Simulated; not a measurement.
# 2H-MoTe2 bilayer (2H stacking) in a perpendicular field

Wanted: the out-of-plane response of the 2H-MoTe2 bilayer (2H stacking). A positive field points along +c.

Main program and level: unnamed code; plane-wave DFT, PBEsol-D3(BJ), built-in PAW.

### Step 1. The starting structure

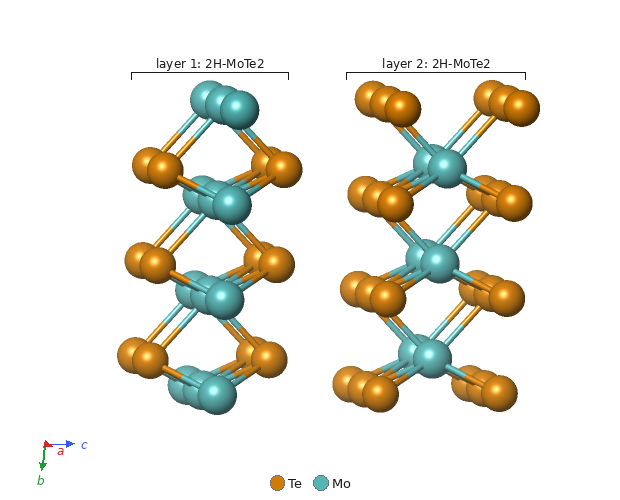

The starting structure, seen from the side, with the c axis across the page (tellurium orange, molybdenum teal). 2×3×1 cells are drawn. Bonds to atoms that aren't drawn are left out. Some periodic images of atoms are drawn too.

The cell holds 6 atoms: 4 Te and 2 Mo. Its edges and angles: a = 3.550 Å, b = 3.550 Å, c = 28.848 Å, α = 90.0°, β = 90.0°, γ = 120.0°. Regions: layer 1: 2H-MoTe2, 3 atoms (2 Te and 1 Mo); layer 2: 2H-MoTe2, 3 atoms (2 Te and 1 Mo). Vacuum lies along c.

### Step 2. Relaxation

The starting cell is a guess, so the in-plane lattice and the atoms are relaxed first, with the slab cut off from its images along the normal. The program lengthens the vector along the normal by itself, so c and the volume that it reports differ from the typed ones.

input.yaml reads:

```yaml
crystal:
  lattice:
    - [3.55, 0.0, 0.0]
    - [-1.775, 3.0743901834, 0.0]
    - [0.0, 0.0, 28.8482052613]
  atoms:
    - { symbol: Te, position: [0.3333333333, 0.6666666667, 0.3119778135] }
    - { symbol: Mo, position: [0.0, 0.0, 0.3773909405] }
    - { symbol: Te, position: [0.3333333333, 0.6666666667, 0.4428040675] }
    - { symbol: Te, position: [0.0, 0.0, 0.5571959325] }
    - { symbol: Mo, position: [0.3333333333, 0.6666666667, 0.6226090595] }
    - { symbol: Te, position: [0.0, 0.0, 0.6880221865] }
  periodic: [true, true, false]
kpoints:
  mp_grid: { grid: [12, 12, 1] }
hamiltonian:
  xc: pbesol
  dispersion: d3bj
scf:
  occupations: { method: fermi_dirac, width: 0.05 }
  convergence: { dr2_threshold: 1.0e-09 }
relax:
  f_tol: 0.004
  max_steps: 90
  cell: {}
output:
  write_potential: true
  write_density: true
  volumetric_format: npy
```

On the command line:

```bash
$ dft run input.yaml --threads 4 --pin off --max-ram 6144MiB --backend cpu --events-out ev --progress --plain --runs-dir out
```

Numbers of over 12 decimals in the logs are rounded to 6 here.

The log of the run:

```text
Warning: crystal.periodic: the lattice vector that does not repeat stood 0.000° off the slab's normal, 28.848 Å along it as the deck builds it. The run solves the slab on a vector along the normal, 45.496 Å long, with every atom where it was (on the deck's vector they left 18.00 Å outside them, and the widest stretch free of ions among them is 3.30 Å). A fractional position that the run reports is one of the run's ce [...]
Warning: relax.cell: scf.convergence.dr2_threshold = 1e-9 eV is looser than the 1.38042845204e-10 eV advised for a relaxation that steers and ends on the stress (1e-10 eV for each atom of the cell: 6, times the square of relax.cell.stress_2d_tol = 0.05 N/m over 20.8 Å (the atoms' height at the walk's start and 5 Å past either face), 2.398e-2 GPa, over a crystal's default 0.05). What an SCF threshold leaves in a stress goes as its square root, and in the free energy as the threshold itself, and one threshold admits the most on a small cell: [figures from the program's tests cut] Set scf.convergence.dr2_threshold to 1.38042845204e-10 eV or tighter. [rest of the remark cut]
crystal.periodic: the lattice vector that does not repeat stood 0.000° off the slab's normal, 28.848 Å along it as the deck builds it. The run solves the slab on a vector along the normal, 45.496 Å long, with every atom where it was (on the deck's vector they left 18.00 Å outside them, and the widest stretch free of ions among them is 3.30 Å). A fractional position that the run reports is one of the run's cell, which [...]
Engine: dft, aarch64-unknown-linux-gnu
Pseudopotentials: kind: paw
Pseudopotential: Te, paw, valence charge 16, recommended cutoff 420 eV (normal), Te.paw
Pseudopotential: Mo, paw, valence charge 14, recommended cutoff 420 eV (normal), Mo.paw
Functional definition: PBEsol
  exchange = pbesol_x
  correlation = pbesol_c
Crystal: 6 atoms, lattice volume = 496.552 Å³
Basis set: ecut = 420 eV, 9627 PW (Γ), exchange–correlation on 48×48×640 points (8 copies of the dense FFT grid, shifted against one another)
Bands: 56, of which v1, the nominal top of the filled ones, is band 46 counted from 1 (45 counted from 0)
Symmetry: 12 space group operations
Space group: P-3m1 (ITA 164), of the structure as read, at distance tolerance 7.9e-5 Å
k-points: 19 of 144
Non-local potential: Te, projectors of the file, l = 0: 2, l = 1: 2, l = 2: 2, l = 3: 2
Non-local potential: Mo, projectors of the file, l = 0: 3, l = 1: 2, l = 2: 2, l = 3: 1
PAW form: soft (Blöchl's): semilocal exchange-correlation on the pseudo side does not see the compensation charge
PAW frozen core: Te, regenerated for the run's functional, and the local potential with it (the file was generated under x = pbe(κ = 0.804, μ = 0.219515), c = pbe(β = 0.066725))
PAW frozen core: Mo, regenerated for the run's functional, and the local potential with it (the file was generated under x = pbe(κ = 0.804, μ = 0.219515), c = pbe(β = 0.066725))
PAW one-centre angular grid: Te, 590 points (default); XC on 64 Gauss nodes
PAW one-centre angular grid: Mo, 590 points (default); XC on 64 Gauss nodes
Initial density: superposition of atomic densities (neutral atoms: chi_scale 0, normalization atom), corrected by the library's trained network
Initial wavefunctions: pseudopotential atomic-orbital guess
Functional: x = pbesol(κ = 0.804, μ = 0.123457), c = pbesol(β = 0.046)
SCF iter   1: F=—  HF=-37404.802086 eV  |F-HF|=—  |Δ(HF+E_count)|=         —  Δρ=3.43e-3  dr2=1.50e-1  ethr=1.77e-3  ⟨swp⟩=17.8  Hψ=7028  notcnv=0
preconditioner: auto → Resta (q_TF=auto, 2.060 Å⁻¹)  ε∞=3.0  [insulator: Δε(μ)=0.857 eV  Ē_g=7.036 eV  σ=0.050 eV  W_gap=1.00  n_scr=46 (ndim 8)  ℏωp=10.0 eV  f_vac=0.676  D(μ)=0.00/eV (n_scr^D=0)  ε∞_Penn≈3.0  vacuum switching on, ρ_ref=3.6e-3 e/Å³]
SCF iter   2: F=—  HF=-37404.823367 eV  |F-HF|=—  |Δ(HF+E_count)|=   2.13e-2  Δρ=2.95e-3  dr2=3.30e-1  ethr=1.63e-4  ⟨swp⟩=4.1  Hψ=2278  notcnv=0  defer=35
SCF iter   3: F=—  HF=-37404.799542 eV  |F-HF|=—  |Δ(HF+E_count)|=   2.38e-2  Δρ=1.21e-3  dr2=6.82e-3  ethr=1.63e-4  ⟨swp⟩=3.5  Hψ=1593  notcnv=0  defer=35
SCF iter   4: F=—  HF=-37404.801073 eV  |F-HF|=—  |Δ(HF+E_count)|=   1.53e-3  Δρ=2.32e-4  dr2=8.14e-4  ethr=7.41e-6  ⟨swp⟩=3.7  Hψ=1952  notcnv=0  defer=35
SCF iter   5: F=—  HF=-37404.801198 eV  |F-HF|=—  |Δ(HF+E_count)|=   1.25e-4  Δρ=2.76e-4  dr2=1.68e-3  ethr=8.85e-7  ⟨swp⟩=3.1  Hψ=1696  notcnv=0  defer=35
SCF iter   6: F=—  HF=-37404.801068 eV  |F-HF|=—  |Δ(HF+E_count)|=   1.30e-4  Δρ=4.33e-5  dr2=1.27e-5  ethr=8.85e-7  ⟨swp⟩=2.9  Hψ=1387  notcnv=0  defer=35
SCF iter   7: F=—  HF=-37404.801068 eV  |F-HF|=—  |Δ(HF+E_count)|=   6.67e-8  Δρ=2.34e-5  dr2=2.85e-6  ethr=1.38e-8  ⟨swp⟩=4.5  Hψ=2470  notcnv=0  defer=35
SCF iter   8: F=—  HF=-37404.801170 eV  |F-HF|=—  |Δ(HF+E_count)|=   1.02e-4  Δρ=5.66e-6  dr2=2.41e-7  ethr=3.10e-9  ⟨swp⟩=3.6  Hψ=2300  notcnv=0  defer=35
SCF iter   9: F=—  HF=-37404.801170 eV  |F-HF|=—  |Δ(HF+E_count)|=   7.12e-8  Δρ=2.58e-6  dr2=3.19e-8  ethr=2.62e-10  ⟨swp⟩=3.3  Hψ=1920  notcnv=0  defer=35
SCF iter  10: F=-37404.801170 eV  HF=-37404.801170 eV  |F-HF|=3.58e-9  |Δ(HF+E_count)|=   1.34e-8  Δρ=3.01e-7  dr2=9.20e-10  ethr=1.09e-12  ⟨swp⟩=12.2  Hψ=9432  notcnv=0
SCF 1 converged in 10 iterations: F = -37404.801170 eV  dr2 = 9.20e-10
  greatest PAW one-centre occupation: 0.999 electrons in one spin orbital (limit 2), on the Mo atom at site 4 (counted from 0), in its partial waves of l = 0
relax step   1: F+E_penalty+E_count = -37404.80116978 eV  Δ(F+E_penalty+E_count) = +0.000e0 eV  max|allowed force component| = 1.404e0 eV/Å  Δτ_max = 0.0000 Å  P = -11.978 N/m  Ω = 496.552 Å³  fix = [c, alpha, beta]  reactions: c -0.000 N/m  (10 SCF iters, accepted)
Crystal: 6 atoms, lattice volume = 477.336 Å³
Basis set: ecut = 420 eV, 9327 PW (Γ), exchange–correlation on 48×48×640 points (8 copies of the dense FFT grid, shifted against one another)
Initial density: handed on by an earlier stage of this run
Initial wavefunctions: those handed on with the density
iter 1 solved again at ethr=6.86e-4 eV; its pass at ethr=3.10e-3 eV (dr2=6.31e-1 eV) is discarded
SCF iter   1: F=—  HF=-37405.073476 eV  |F-HF|=—  |Δ(HF+E_count)|=         —  Δρ=7.94e-3  dr2=6.35e-1  ethr=6.86e-4  ⟨swp⟩=2.3  Hψ=7816  notcnv=0
preconditioner: auto → Resta (q_TF=auto, 2.074 Å⁻¹)  ε∞=2.8  [insulator: Δε(μ)=0.827 eV  Ē_g=7.639 eV  σ=0.050 eV  W_gap=1.00  n_scr=30 (ndim 8)  ℏωp=10.2 eV  f_vac=0.684  D(μ)=0.00/eV (n_scr^D=0)  ε∞_Penn≈2.8  vacuum switching on, ρ_ref=4.2e-3 e/Å³]
[...]
SCF iter   6: F=—  HF=-37405.298411 eV  |F-HF|=—  |Δ(HF+E_count)|=   2.60e-4  Δρ=9.68e-5  dr2=7.74e-5  ethr=3.60e-6  ⟨swp⟩=2.2  Hψ=1326  notcnv=0  defer=9
SCF iter   7: F=—  HF=-37405.298414 eV  |F-HF|=—  |Δ(HF+E_count)|=   2.58e-6  Δρ=3.36e-5  dr2=8.39e-6  ethr=8.41e-8  ⟨swp⟩=3.3  Hψ=2249  notcnv=0  defer=9
SCF iter   8: F=—  HF=-37405.298509 eV  |F-HF|=—  |Δ(HF+E_count)|=   9.46e-5  Δρ=6.44e-6  dr2=3.96e-7  ethr=9.12e-9  ⟨swp⟩=3.8  Hψ=2153  notcnv=0  defer=9
SCF iter   9: F=—  HF=-37405.298509 eV  |F-HF|=—  |Δ(HF+E_count)|=   2.32e-7  Δρ=1.93e-6  dr2=3.47e-8  ethr=4.31e-10  ⟨swp⟩=3.6  Hψ=1986  notcnv=0  defer=9
SCF iter  10: F=—  HF=-37405.298509 eV  |F-HF|=—  |Δ(HF+E_count)|=   3.92e-8  Δρ=7.32e-7  dr2=3.89e-9  ethr=3.77e-11  ⟨swp⟩=3.2  Hψ=2003  notcnv=0  defer=9
SCF iter  11: F=-37405.298509 eV  HF=-37405.298509 eV  |F-HF|=9.90e-10  |Δ(HF+E_count)|=   7.57e-9  Δρ=1.80e-7  dr2=2.83e-10  ethr=1.09e-12  ⟨swp⟩=12.7  Hψ=7718  notcnv=0
SCF 3 converged in 11 iterations: F = -37405.298509 eV  dr2 = 2.83e-10
relax step   3: F+E_penalty+E_count = -37405.29850881 eV  Δ(F+E_penalty+E_count) = -3.156e-1 eV  max|allowed force component| = 1.922e-1 eV/Å  Δτ_max = 0.1938 Å  P = -0.422 N/m  Ω = 463.840 Å³  energy of the carried Pulay correction = +1.830e-3 eV  fix = [c, alpha, beta]  reactions: c -0.000 N/m  (11 SCF iters, accepted)
[...]
relax step   4: F+E_penalty+E_count = -37405.30347086 eV  Δ(F+E_penalty+E_count) = -4.962e-3 eV  max|allowed force component| = 1.986e-1 eV/Å  Δτ_max = 0.1949 Å  P = +0.476 N/m  Ω = 464.541 Å³  energy of the carried Pulay correction = +1.790e-3 eV  fix = [c, alpha, beta]  reactions: c +0.000 N/m  (11 SCF iters, accepted)
[...]
relax step   5: F+E_penalty+E_count = -37405.31956488 eV  Δ(F+E_penalty+E_count) = -1.609e-2 eV  max|allowed force component| = 3.080e-3 eV/Å  Δτ_max = 0.0767 Å  P = +0.218 N/m  Ω = 465.191 Å³  energy of the carried Pulay correction = +1.752e-3 eV  fix = [c, alpha, beta]  reactions: c +0.000 N/m  (10 SCF iters, accepted)
[...]
relax step   6: F+E_penalty+E_count = -37405.31963266 eV  Δ(F+E_penalty+E_count) = -6.778e-5 eV  max|allowed force component| = 8.380e-4 eV/Å  Δτ_max = 0.0016 Å  P = -0.042 N/m  Ω = 466.194 Å³  energy of the carried Pulay correction = +1.694e-3 eV  fix = [c, alpha, beta]  reactions: c -0.000 N/m  (8 SCF iters, accepted)
Initial wavefunctions: pseudopotential atomic-orbital guess (no wavefunctions were taken with the density)
iter 1 solved again at ethr=4.35e-7 eV; its pass at ethr=3.10e-3 eV (dr2=4.00e-4 eV) is discarded
SCF iter   1: F=—  HF=-37405.317958 eV  |F-HF|=—  |Δ(HF+E_count)|=         —  Δρ=4.18e-5  dr2=1.14e-6  ethr=4.35e-7  ⟨swp⟩=5.8  Hψ=11483  notcnv=0
preconditioner: auto → Resta (q_TF=auto, 2.082 Å⁻¹)  ε∞=2.9  [insulator: Δε(μ)=0.701 eV  Ē_g=7.567 eV  σ=0.050 eV  W_gap=1.00  n_scr=30 (ndim 8)  ℏωp=10.3 eV  f_vac=0.687  D(μ)=0.00/eV (n_scr^D=0)  ε∞_Penn≈2.9  vacuum switching on, ρ_ref=4.2e-3 e/Å³]
SCF iter   2: F=—  HF=-37405.317863 eV  |F-HF|=—  |Δ(HF+E_count)|=   9.55e-5  Δρ=2.05e-5  dr2=2.81e-7  ethr=1.24e-9  ⟨swp⟩=4.4  Hψ=3032  notcnv=0
SCF iter   3: F=—  HF=-37405.317863 eV  |F-HF|=—  |Δ(HF+E_count)|=   2.62e-7  Δρ=4.67e-6  dr2=1.33e-7  ethr=3.05e-10  ⟨swp⟩=2.5  Hψ=2038  notcnv=0
SCF iter   4: F=—  HF=-37405.317863 eV  |F-HF|=—  |Δ(HF+E_count)|=   1.06e-8  Δρ=3.21e-6  dr2=1.62e-7  ethr=1.45e-10  ⟨swp⟩=3.0  Hψ=1728  notcnv=0
SCF iter   5: F=—  HF=-37405.317863 eV  |F-HF|=—  |Δ(HF+E_count)|=   1.16e-8  Δρ=1.14e-6  dr2=1.74e-8  ethr=1.45e-10  ⟨swp⟩=2.0  Hψ=1329  notcnv=0
SCF iter   6: F=—  HF=-37405.317863 eV  |F-HF|=—  |Δ(HF+E_count)|=   2.51e-9  Δρ=2.37e-7  dr2=2.23e-9  ethr=1.90e-11  ⟨swp⟩=2.4  Hψ=1566  notcnv=0
SCF iter   7: F=-37405.317863 eV  HF=-37405.317863 eV  |F-HF|=4.15e-10  |Δ(HF+E_count)|=  2.55e-10  Δρ=4.32e-8  dr2=2.60e-11  ethr=1.09e-12  ⟨swp⟩=16.3  Hψ=8181  notcnv=0
SCF 7 converged in 7 iterations: F = -37405.317863 eV  dr2 = 2.60e-11
relax step   7: F+E_penalty+E_count = -37405.31786325 eV  Δ(F+E_penalty+E_count) = +1.769e-3 eV  max|allowed force component| = 7.161e-4 eV/Å  Δτ_max = 0.0000 Å  P = -0.041 N/m  Ω = 466.194 Å³  fix = [c, alpha, beta]  reactions: c -0.000 N/m  stress off target by 4.10e-2 N/m on what of the cell is left free  SCF on the basis re-selected at this cell (its energy is not comparable with the rows above)  (7 SCF iters)
basis re-selected at this cell: Δ(F+E_penalty+E_count) = +1.769e-3 eV, ΔP = +0.001 N/m vs the last step (what re-selecting the basis moved, of the pressure what is left beyond the Pulay correction that the steps carried, after the strain that the cell walked since its last selection, with what the two solves' SCF thresholds leave and, on support functions, any second-order correction that the steps lacked; it is no m [...]
SCF converged after 7 iterations
Free energy (F): -37405.317863 eV
Harris-Foulkes:  -37405.317863 eV  (|F-HF|=4.15e-10)
Internal energy: -37405.317787 eV  (E = F + TS)
E sigma→0 (E₀):  -37405.317825 eV
Entropy (-TS):   -0.000076 eV (-0.013 meV/atom)
Fermi energy:    -4.265487 eV
--- Per-component energies (eV) ---
  E_band       = -2725.609579
  E_kinetic    = 1615.991270
  E_local      = -538455.938253  (includes V_loc(G=0)·N_el)
  E_nonlocal   = -938.904754
  E_hartree    = 268873.588242
  E_xc         = -862.724177
  E_vxc        = -879.514647  (∫ρ·V_xc dr)
  E_paw        = -24628.895856  (= ΣΔE_a)
  E_vpaw       = -1814.417267  (= ΣTr[D̂ρ^β])
  E_aug_tail   = -0.000629  (compensation charges beyond the density's cutoff)
  E_ewald      = 256992.403757
  E_disp       = -2.755247  (pairwise vdW)
  E_core_change = 1.917859  (= ΣΔE_core)
  E_smearing   = -0.000076  (= −TS)
  E_closure    = -0.000000  (closes the sum)
  Σ components = -37405.317863   (vs F -37405.317863, Δ=0.00e0)
--- Forces (eV/Å), atoms counted from 1 ---
  atom   1  Te     0.00000000    -0.00000000    -0.00000445
  atom   2  Mo     0.00000000     0.00000000    -0.00053192
  atom   3  Te    -0.00000000    -0.00000000    -0.00071607
  atom   4  Te     0.00000000     0.00000000     0.00071607
  atom   5  Mo     0.00000000    -0.00000000     0.00053192
  atom   6  Te     0.00000000     0.00000000     0.00000445
  max |Σ_I F_I| component: 9.25e-18 eV/Å
--- 2D stress c σ (N/m, compression-positive) ---
       -0.041013       0.000000       0.000000
        0.000000      -0.041013       0.000000
        0.000000       0.000000      -0.000000
  P = ½ c Tr σ = -0.0410 N/m
--- Band table (eV; the first three rows and the last of 19) ---
  k-point 0: bands = [... 42 lower, -5.6677, -5.6348, -5.6348, -4.5789, -1.6090, -1.6090, -1.4249, -1.4249, ... 6 higher]
  k-point 1: bands = [... 42 lower, -5.7696, -5.6178, -5.5912, -4.6268, -2.0281, -1.8771, -1.8043, -1.7010, ... 6 higher]
  k-point 2: bands = [... 42 lower, -5.9254, -5.6849, -5.6576, -5.0455, -2.7803, -2.6616, -2.4714, -2.3276, ... 6 higher]
  k-point 18: bands = [... 42 lower, -6.7018, -6.7018, -5.0440, -4.8138, -3.5543, -3.5543, -3.5211, -2.7914, ... 6 higher]
  the weakly bound empty levels are not read free of the cell's end (no_gap_told)
--- Relaxed structure (6 steps of the walk, 6 accepted, 1 SCFs on fresh bases) ---
  F+E_penalty+E_count = -37405.31786325 eV   max|allowed force component| = 7.161e-4 eV/Å   (the final SCF, on the basis selected at the relaxed cell)
  cell:  # Å, volume = 466.1941 Å³
    - [3.439771, 0, 0]
    - [-1.719885, 2.978929, 0]
    - [0, 0, 45.496411]
  atoms:
    - { symbol: Te, position: [0.333333, 0.666667, 0.203894] }
    - { symbol: Mo, position: [7.132666712675061e-18, -5.088522196306339e-17, 0.243763] }
    - { symbol: Te, position: [0.333333, 0.666667, 0.283715] }
    - { symbol: Te, position: [1.0647783552219699e-17, -5.088522196306339e-17, 0.350362] }
    - { symbol: Mo, position: [0.333333, 0.666667, 0.390314] }
    - { symbol: Te, position: [1.213368259560224e-17, -5.088522196306339e-17, 0.430183] }
```

It took 61 s on 4 threads of Arm Neoverse V2, shared host; peak memory 1.2 GiB.

The steps of the relaxation:

```tsv
step	energy less that of the first step (eV)	largest force component (eV/Å)	volume (Å³)
1	0.0000	1.4036	496.55
2	-0.1817	1.4672	477.34
3	-0.4973	0.1922	463.84
4	-0.5023	0.1986	464.54
5	-0.5184	0.0031	465.19
6	-0.5185	0.0008	466.19
7*	-0.5167	0.0007	466.19
```

Relaxation steps marked * repeat the geometry before them on a plane-wave basis chosen anew for their cell, so energy and pressure can jump there.

Forces are held to the 12 operations that the run works with; a distortion that breaks them can't arise in this run.

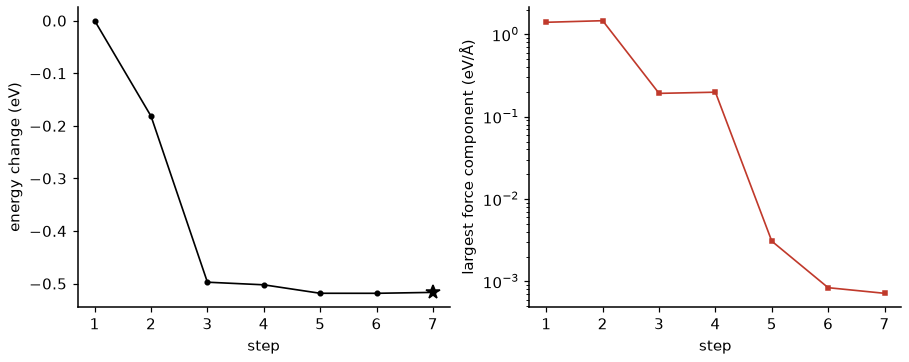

Energy and largest force along the relaxation. Stars mark steps on a basis chosen anew.

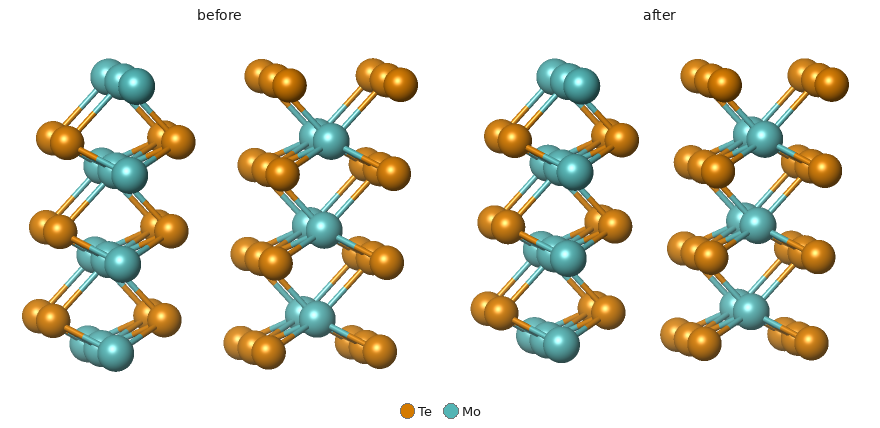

Before and after, at one scale. Bonds to atoms that aren't drawn are left out.

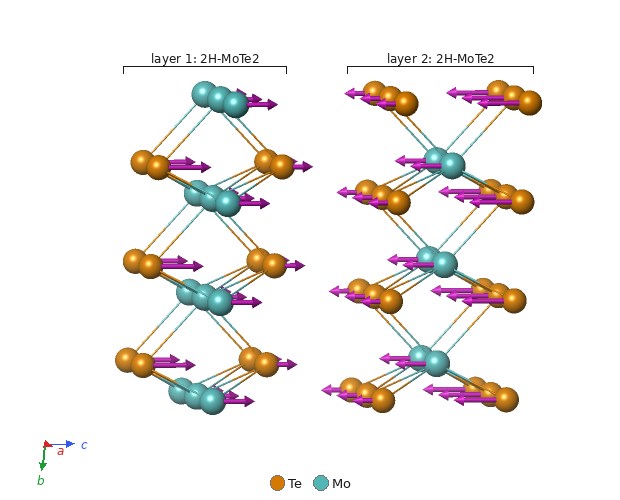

Displacements in the relaxation, exaggerated, measured against the changing cell; the longest in the cell stands for 0.28 Å. Bonds to atoms that aren't drawn are left out. 2×3×1 cells are drawn. Some periodic images of atoms are drawn too.

```tsv
cell as run	before	after	change
a (Å)	3.550	3.440	-3.1 %
b (Å)	3.550	3.440	-3.1 %
```

The atoms that moved most (Å, along periodic axes as changes of fractional coordinates times the final cell, across vacuum about the mean position):

```tsv
atom	dx	dy	dz	length
Te1	0.000	0.000	0.276	0.276
Te6	0.000	0.000	-0.276	0.276
Mo5	0.000	0.000	-0.203	0.203
Mo2	0.000	0.000	0.203	0.203
Te4	0.000	0.000	-0.134	0.134
Te3	0.000	0.000	0.134	0.134
```

Final coordinates:

```xyz
6
Lattice="3.4398 0.0000 0.0000 -1.7199 2.9789 0.0000 0.0000 0.0000 45.4964" Properties=species:S:1:pos:R:3
Te    0.0000    1.9860    9.2764
Mo    0.0000    0.0000   11.0903
Te    0.0000    1.9860   12.9080
Te    0.0000    0.0000   15.9402
Mo    0.0000    1.9860   17.7579
Te    0.0000    0.0000   19.5718
```

The lattice constant a goes from 3.550 to 3.440 Å.

(Continued in part 2 of 3.)

[Logs are printed without paths, hosts, clocks, repeated set-up lines and the standing remarks that a program may print on its own settings, such as how far it seeks lower states.]

[Hosts, paths, dates, database ids (printed as entryN), source tags and the programs' standing remarks are cut or masked in the printed files.]

[Maps of the electrostatic potential energy from the program leave out the sawtooth potential of an applied field or a dipole correction, so their vacuum need not be flat; planar profiles and work functions include it.]
